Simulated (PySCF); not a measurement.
**C₃H₉FO₃Si₂: density, localisation and related maps**

```xyz
18

F     0.9080    1.5696    1.5206
Si    0.5916    0.3484    0.5180
O     1.9766   -0.2959    0.0726
Si    3.5244    0.0555   -0.2979
O    -0.2746   -0.7611    1.3058
C    -1.6700   -0.8278    1.1198
C    -2.0630   -0.6171   -0.3379
C    -1.6324    0.7624   -0.8223
O    -0.2357    0.9428   -0.7368
H     3.5296    0.7312   -1.5939
H     4.0764    0.9098    0.7490
H     4.1194   -1.2763   -0.3356
H    -2.1462   -0.0655    1.7482
H    -1.9845   -1.8168    1.4654
H    -3.1419   -0.7234   -0.4467
H    -1.5600   -1.3720   -0.9447
H    -2.1247    1.5370   -0.2222
H    -1.9018    0.9054   -1.8730
```

Geometry: GFN2-xTB.

The calculation used PySCF 2.14.0, PBE0/pcSseg-1, SCF density, gas phase, non-relativistic.

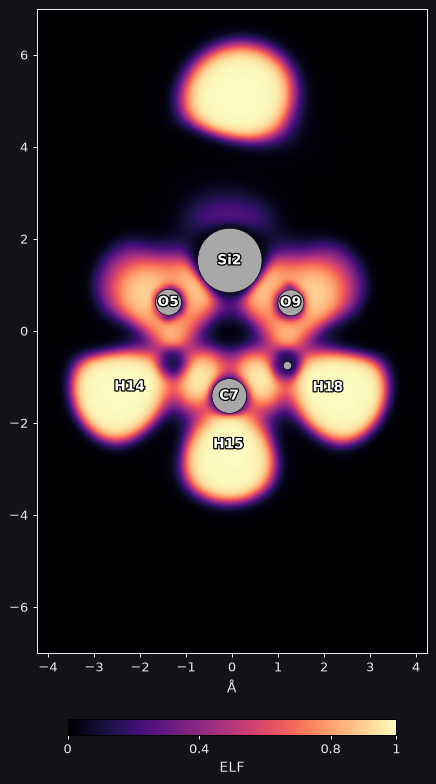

Figure 1. Electron localisation function on the plane of atoms O5, Si2 and O9. Grey discs cover the atomic cores.

Question: What does the map show?

Answer:
- The plane passes through Si, O, C and H nuclei.
- Si–O (1.61 Å): the ELF peaks at about 0.85 between the atoms: a polar covalent bond.
- C–H (1.09 Å): the ELF climbs to about 1 towards the hydrogen, as it does in any bond to H (an ordinary covalent bond to hydrogen).
- The ELF also peaks beside O9 and O5, away from the bonds: lone-pair regions.

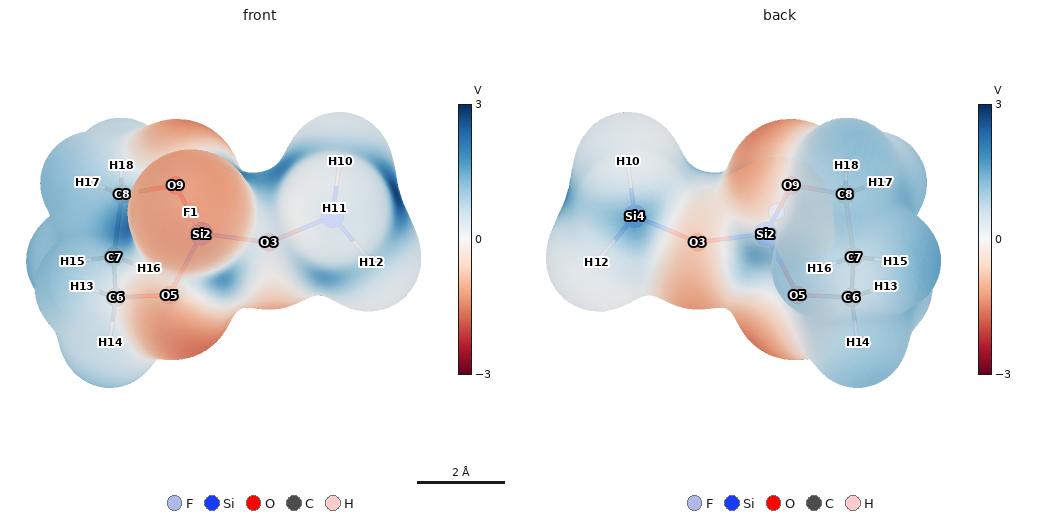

Figure 2. The electrostatic potential painted on the density surface at 0.004 e/bohr³, seen from the front and from behind; the colour scale runs from red (negative) to blue (positive).

Question: Which sites attract a positive test charge, and which a negative one?

Answer: A positive charge is drawn to the negative regions and a negative charge to the positive ones. The most negative region (about −1.5 V) lies over O5, the most positive (about +2.5 V) over Si4. O5 is a likely acceptor of a hydrogen bond.

Question: How polar is the molecule by this calculation?

Answer: Its dipole moment is 2.60 D.

The PBE0/pcSseg-1 NMR shielding run behind this (18 atoms in its input) took 1.9 min of wall time on one thread of Intel Xeon at 2.5 GHz, with a peak memory of 0.95 GiB. The host was shared, so the time is rough.
